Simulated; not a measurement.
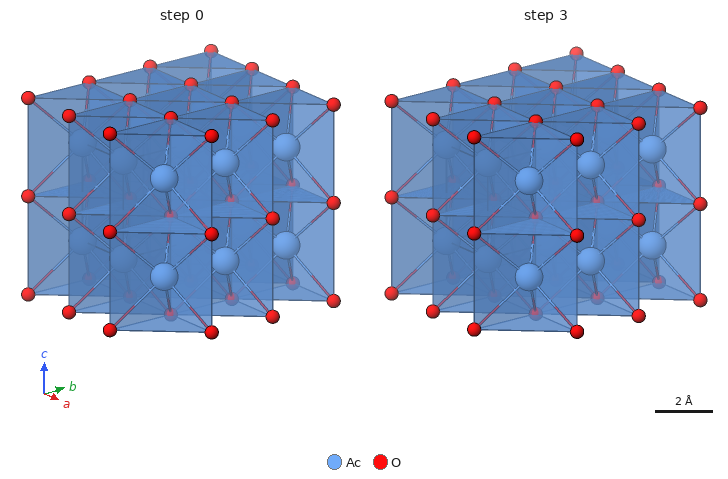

The structure of a crystal of AcO (built on the WC type) (coarse preliminary run) before (left) and after (right) a relaxation, at one scale.

A polyhedral model of the cell of the calculation, repeated 2 × 2 × 1 with one cell outlined, seen slightly off an axis.

Theory: DFT PBEsol, scalar-relativistic, plane waves, PAW. Set-up: plane-wave cutoff 600 eV; k-point mesh 6 × 6 × 6; occupations gaussian; smearing width 0.05 eV; no spin polarisation; cell relaxed at fixed volume; force threshold 0.04 eV/Å; at most 40 steps.

Describe what moved and what it gained.

The atoms keep their places relative to the cell (all moves are under 0.005 Å). The drawn cell changes at constant volume: a = b 3.619 → 3.658 Å (+1.1 %), c 3.532 → 3.459 Å (−2.1 %). Some distances before and after: Ac–Ac 3.532 → 3.459 Å, Ac–O 2.736 → 2.730 Å. The space group stays P-6m2 (No. 187). Over 1 accepted move (3 points after the start) the energy falls by 5.3 meV per atom. All forces vanish by symmetry, so only the cell relaxes. The pressure goes from −3.82 to −3.56 GPa. The line search rejected the trial step at point 1 of the run. The SCF was repeated once at an unchanged geometry on a basis and grid sized afresh for the cell, which shifted the energy by less than 0.05 meV per atom at most. Cost: 5.6 s on 4 threads of Arm Neoverse V2, with other jobs on the host, peak memory 0.44 GiB.
